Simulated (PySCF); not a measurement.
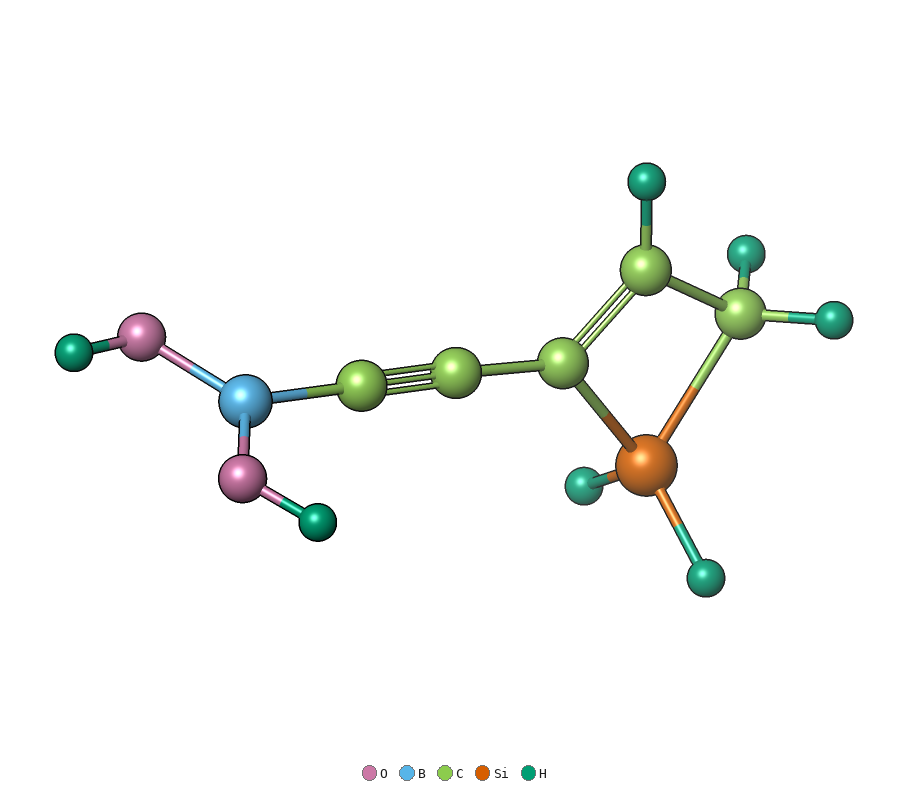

The computed structure is the end point of a GFN2-xTB optimisation. No frequency run is at hand to confirm it as a minimum. Level of theory: CAM-B3LYP/def2-SVPD, gas phase (PySCF 2.14.0). Excitations: vertical, linear response.

> Estimate the HOMO energy (Kohn–Sham orbital).

−8.13 eV.

> Give the mean static polarisability at this level.

110.9 bohr³.

> Estimate the lowest vertical singlet excitation.

4.89 eV.

> What is the HOMO–LUMO gap?

8.14 eV.

The geometry is semi-empirical. Around B, Si such bond lengths and angles can be off by a tenth of an ångström or more and by several degrees, and values that hang on the shape move with them.

Time and hardware: the TDDFT CAM-B3LYP/def2-SVPD run behind this (16 atoms in its input) took 72 s on one thread of Arm Neoverse V2, with a peak memory of 1.2 GiB. The host was shared with other jobs, which can slow a run.
